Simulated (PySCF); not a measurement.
**CH$_{6}$BNO$_{3}$Si: EPR calculation**

System: CH$_{6}$BNO$_{3}$Si, multiplicity 3.
Method: UKS BHandHLYP, IGLO-III on B C N O Si, pcH-1 on H, non-relativistic, mean-field spin-orbit, GIAO (PySCF 2.14.0).

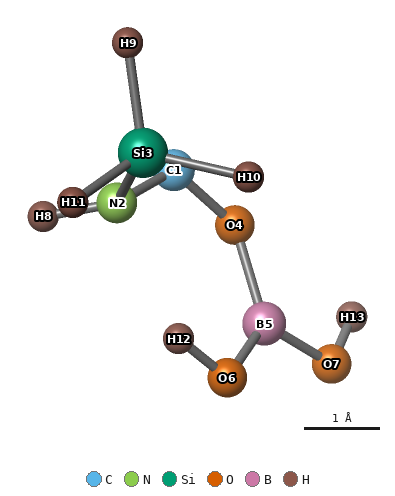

The input geometry (ball-and-stick view, seen at a tilt; atoms are numbered from 1 in the order of the input). Bond lengths as drawn: B–O 1.35 to 1.40 Å, C–N 1.38 Å, C–O 1.33 Å, H–N 1.03 Å, H–O 0.96 to 0.97 Å, H–Si 1.49 Å and N–Si 1.78 Å.

The input
```
{"job": {"kind": "epr", "xc": "BHandHLYP"}, "charge": 0, "multiplicity": 3}
C     -0.157601     0.479940    -1.167514
N     -0.825322    -0.577254    -0.577643
Si    -2.221623    -0.202857     0.455120
O      1.105680     0.840610    -0.953113
B      1.963997     0.342118     0.037730
O      1.604774    -0.659157     0.867460
O      3.192832     0.902506     0.128614
H     -0.894432    -1.427840    -1.147224
H     -3.313093     0.480059    -0.298853
H     -1.739012     0.675360     1.555161
H     -2.720090    -1.509903     0.975905
H      0.710733    -0.963874     0.645580
H      3.307107     1.605767    -0.517368
```

The first line tells a small driver script what to run in PySCF; the rest is the geometry in Å.

Run on 1 CPU thread, shared host.

Run as:
```bash
OMP_NUM_THREADS=1 python <driver script> task.json out
```

Output
```
UKS, coarse grid
  cycle   1  E = -636.32277756  |g| = 6.78e-01
  cycle   2  E = -636.31569767  |g| = 7.45e-01
  cycle   3  E = -636.50208662  |g| = 5.48e-02
  cycle   4  E = -636.50442085  |g| = 2.82e-02
  cycle   5  E = -636.50498611  |g| = 1.14e-02
  cycle   6  E = -636.50513971  |g| = 5.77e-03
  cycle   7  E = -636.50518047  |g| = 2.14e-03
  cycle   8  E = -636.50518715  |g| = 1.05e-03
  cycle   9  E = -636.50518771  |g| = 4.42e-04
UKS, final grid
  cycle   1  E = -636.50518284  |g| = 4.79e-04
  cycle   2  E = -636.50518283  |g| = 5.84e-04
  cycle   3  E = -636.50518294  |g| = 5.74e-05
  cycle   4  E = -636.50518294  |g| = 3.92e-05
  cycle   5  E = -636.50518295  |g| = 9.30e-06
E = -636.50518295 Eh   <S^2> = 2.0078 (exact 2.0000)
g shifts (ppm)      1          2          3
  rmc          -196       -196       -196
  gc             34        -31         15
  oz_so        -264        408        599
  total        -426        181        419
hyperfine (MHz)  atom isotope    a_iso     a_fc   dipolar eigenvalues
    0   13C     440.19     440.32    -70.68      9.03     61.65
    1   14N       7.25       7.26     -5.13     -4.36      9.49
    2  29Si     -29.91     -29.93     -3.07      1.34      1.74
    3   17O     -84.70     -84.74    -15.19     -1.62     16.82
    4   11B      17.37      17.38     -2.93     -1.10      4.02
    5   17O      -1.12      -1.12     -1.46      0.42      1.05
    6   17O      -1.12      -1.13     -0.99     -0.20      1.19
    7    1H      65.72      65.71     -8.49     -4.47     12.97
    8    1H       0.62       0.62     -2.35     -1.91      4.26
    9    1H       1.54       1.54     -2.53     -1.85      4.38
   10    1H       7.49       7.49     -1.55     -1.35      2.90
   11    1H      -1.70      -1.70     -4.68     -1.04      5.72
   12    1H      -0.30      -0.30     -1.91     -1.18      3.08
zero-field splitting (cm-1)  D = -0.3975  E = -0.1214  (spin-spin 0.5611, spin-orbit -0.9414)
```

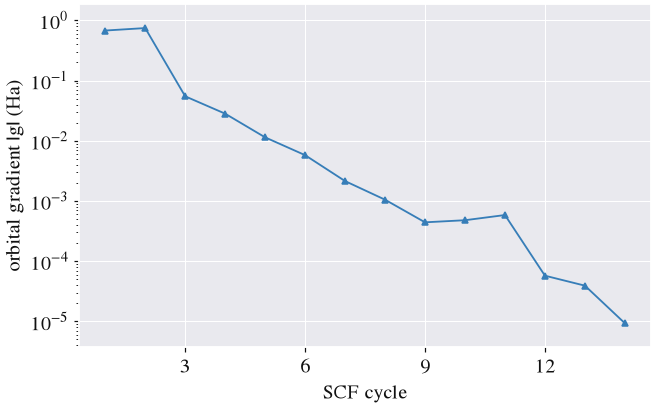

Convergence of the self-consistent field: orbital gradient |g| against the SCF cycle. All cycles printed in the log are drawn one after another.

Summary

- outcome: converged
- total energy: −636.505183 hartree
- ⟨S²⟩: 2.008
- isotropic g: 2.0024
- wall time: 2.6 min
- peak memory: 1 GiB

Hardware: one thread of Arm Neoverse V1. The machine was shared with other jobs.
